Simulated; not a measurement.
A series of calculations on C₂H₆N₂

**1. Relaxation**

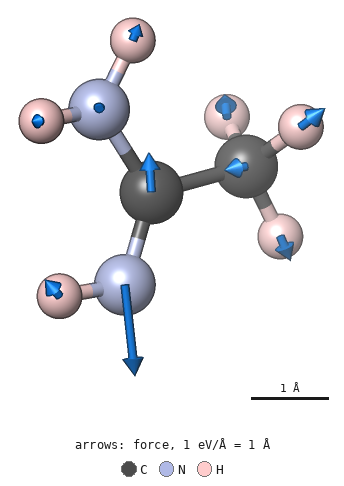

Starting geometry of C2H6N2 with the computed forces as blue arrows. Style: ball-and-stick. Shown at a tilt.

The run was meant to prepare an end point of a later path (torsion) calculation, from a guessed geometry; whether the relaxed structure still is that end point isn't judged here.

Level of theory: RKS PBE0-D4/def2-SVP.

The input:
```yaml
crystal:
  periodic: [false, false, false]
  atoms:
    - { symbol: C, position_ang: [-0.69933, 0.25609, -1.01139] }
    - { symbol: C, position_ang: [-0.01438, -0.3137, 0.19511] }
    - { symbol: "N", position_ang: [-0.27213, -1.49616, 0.55373] }
    - { symbol: "N", position_ang: [0.82369, 0.55884, 0.84227] }
    - { symbol: H, position_ang: [-1.36393, -0.49299, -1.42803] }
    - { symbol: H, position_ang: [-1.27496, 1.13648, -0.73091] }
    - { symbol: H, position_ang: [0.03561, 0.54496, -1.76153] }
    - { symbol: H, position_ang: [0.22649, -1.80836, 1.38404] }
    - { symbol: H, position_ang: [1.42611, 0.20747, 1.56805] }
    - { symbol: H, position_ang: [1.11282, 1.40738, 0.38866] }
basis:
  gaussian: { orbitals: def2-SVP }
hamiltonian:
  xc: pbe0
  dispersion: d4
relax:
  f_tol: 0.015
  max_steps: 40
output:
  orbitals: {}
```

Run as
```bash
dft run input.yaml --threads 1 --pin off --max-ram 2048MiB --backend cpu --events-out ev --progress --plain --runs-dir out
```

Question: What follows when this structure is relaxed?

Answer: It isn't relaxed: the largest force vector, on N3, is 1.22 eV/Å. The final displacements follow the starting forces only in part (cosine between the two patterns 0.46). After 6 geometry steps the energy has fallen by 0.66 kcal/mol. The largest force component goes from 1.1 to 0.0039 eV/Å. The largest move after the best rigid fit is that of H8, 0.039 Å. By element the largest moves are H 0.039 Å, N 0.028 Å, C 0.013 Å. Near-neighbour distances that change, for instance: C2–N3 1.262 → 1.277 Å, C1–H6 1.089 → 1.101 Å, C1–H5 1.085 → 1.095 Å, N3–H8 1.018 → 1.025 Å. Bond angles that change, for instance: C2–N3–H8 114.8° → 110.9°. Cost: 18 s on 1 thread of Arm Neoverse V2, with other jobs on the host, peak memory 0.16 GiB.

**2. Relaxation**

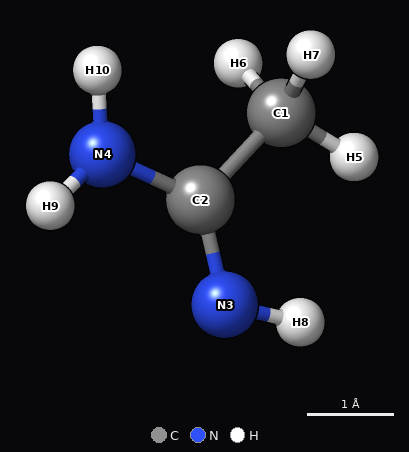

C$_{2}$H$_{6}$N$_{2}$, before the relaxation. The picture is a ball-and-stick view, seen at a tilt.

The run was meant to prepare an end point of a later path (torsion) calculation, from a guessed geometry; whether the relaxed structure still is that end point isn't judged here.

Level of theory: RKS PBE0-D4/def2-SVP.

Input
```yaml
crystal:
  periodic: [false, false, false]
  atoms:
    - { symbol: C, position_ang: [-0.69933, 0.25609, -1.01139] }
    - { symbol: C, position_ang: [-0.01438, -0.3137, 0.19511] }
    - { symbol: "N", position_ang: [-0.27213, -1.49616, 0.55373] }
    - { symbol: "N", position_ang: [0.82369, 0.55884, 0.84227] }
    - { symbol: H, position_ang: [-1.36393, -0.49299, -1.42803] }
    - { symbol: H, position_ang: [-1.27496, 1.13648, -0.73091] }
    - { symbol: H, position_ang: [0.03561, 0.54496, -1.76153] }
    - { symbol: H, position_ang: [-0.94495, -1.98314, -0.0342] }
    - { symbol: H, position_ang: [1.42611, 0.20747, 1.56805] }
    - { symbol: H, position_ang: [1.11282, 1.40738, 0.38866] }
basis:
  gaussian: { orbitals: def2-SVP }
hamiltonian:
  xc: pbe0
  dispersion: d4
relax:
  f_tol: 0.015
  max_steps: 40
output:
  orbitals: {}
```

Run as
```bash
dft run input.yaml --threads 1 --pin off --max-ram 2048MiB --backend cpu --events-out ev --progress --plain --runs-dir out
```

Question: Predict the outcome.

Answer: The energy falls by 0.144 eV in 7 geometry steps. The largest force component goes from 1.6 to 0.0076 eV/Å. The largest move after the best rigid fit is that of H8, 0.12 Å. Largest moves by element: H 0.12 Å, N 0.11 Å, C 0.03 Å. Among the contacts that change: C2–N3 1.262 → 1.277 Å, C1–H5 1.085 → 1.097 Å, C1–H6 1.089 → 1.101 Å, C1–C2 1.500 → 1.509 Å. Among the angles between lasting bonds that change: C1–C2–N3 119.4° → 126.3°, N3–C2–N4 125.9° → 119.7°, C2–N3–H8 114.8° → 110.1°. Cost: 20 s on 1 thread of Arm Neoverse V2 (shared host), peak memory 0.25 GiB.

The structure at the end:

```xyz
10

C    -0.7172    0.2794   -1.0288
C    -0.0395   -0.3150    0.1809
N    -0.1930   -1.5013    0.6271
N     0.7729    0.5653    0.8539
H    -1.3797   -0.4532   -1.5067
H    -1.3099    1.1626   -0.7433
H     0.0279    0.6087   -1.7716
H    -0.8722   -2.0045    0.0573
H     1.3558    0.1490    1.5697
H     1.1834    1.3343    0.3434
```

The end point in the same view:

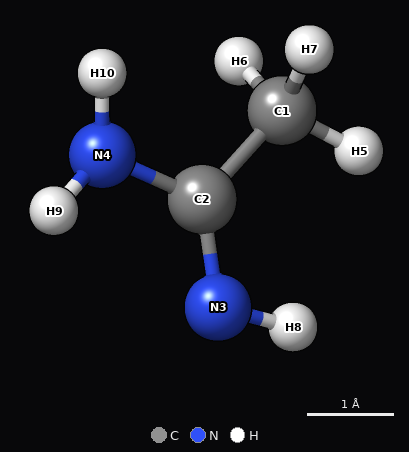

**3. Path**

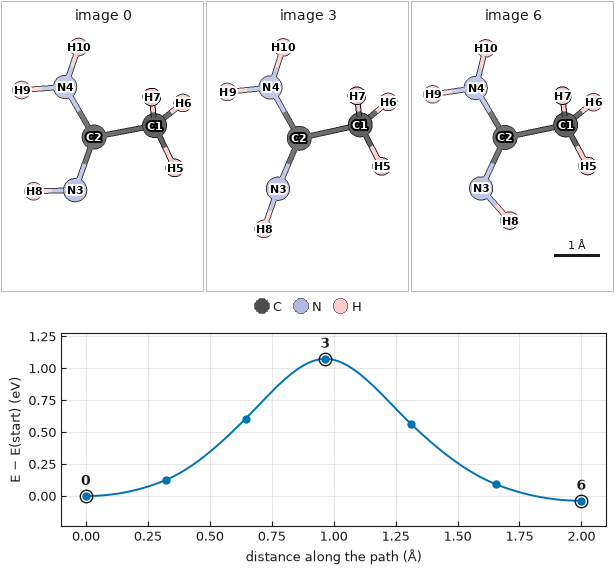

NEB run on C₂H₆N₂. Images are numbered from 0 (start) to 6 (end). Style: ball-and-stick. Shown at a tilt.

The calculation used an electronic-structure code, RKS PBE0-D4/def2-SVP. Settings: 5 movable images; climbing image; force threshold 0.05 eV/Å; iteration limit 60; starting path through a guess of the saddle point.

Read off the barrier and say what moves.

Answer. The highest point, image 3, lies 1.07 eV above the start and 1.11 eV above the end; the end is at −0.04 eV relative to the start. The motion is an in-plane inversion: the angle C2–N3–H8 opens from 111° to 170° on the way and closes on the other side (110° at the end). No bond forms or breaks between the ends. Among the angles between lasting bonds that change up to the highest image: C2–N3–H8 110.9° → 170.3°, C1–C2–N3 119.6° → 124.4°. The band is converged. At the top, the vibrational analysis gives one imaginary mode (1077i cm⁻¹), as a transition state must have.
